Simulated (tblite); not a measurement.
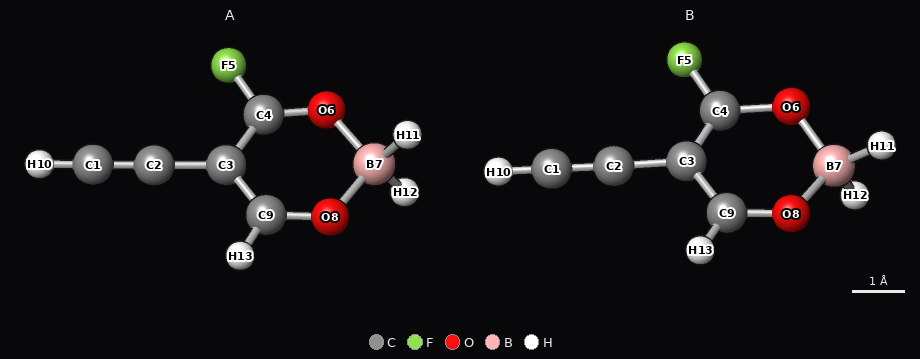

Two geometries of C₅H₄BFO₂, drawn at one scale. One is the start of a relaxation, the other its converged end. A ball-and-stick model, seen from a free direction.

Level of theory: GFN2-xTB geometry optimisation, gas phase in tblite. 

Question: Which of the two is the end point?

Answer: Structure A is the relaxed one. After 70 geometry steps the energy has fallen by 19.4 kcal/mol. H11 moves most after the best rigid fit: 0.40 Å. By element the largest moves are H 0.40 Å, O 0.23 Å, F 0.14 Å, C 0.14 Å, B 0.04 Å. Some distances before and after: C4–O6 1.405 → 1.242 Å, C3–C9 1.481 → 1.400 Å, C3–C4 1.326 → 1.401 Å, O6–B7 1.502 → 1.568 Å. Among the angles between lasting bonds that change: H11–B7–H12 108.7° → 116.5°, C3–C4–O6 121.4° → 127.2°, C2–C3–C9 119.2° → 122.8°. Groups turn about O6–B7 by about 20°. The run took 0.4 s on 1 thread of Arm Neoverse V1 (shared host).
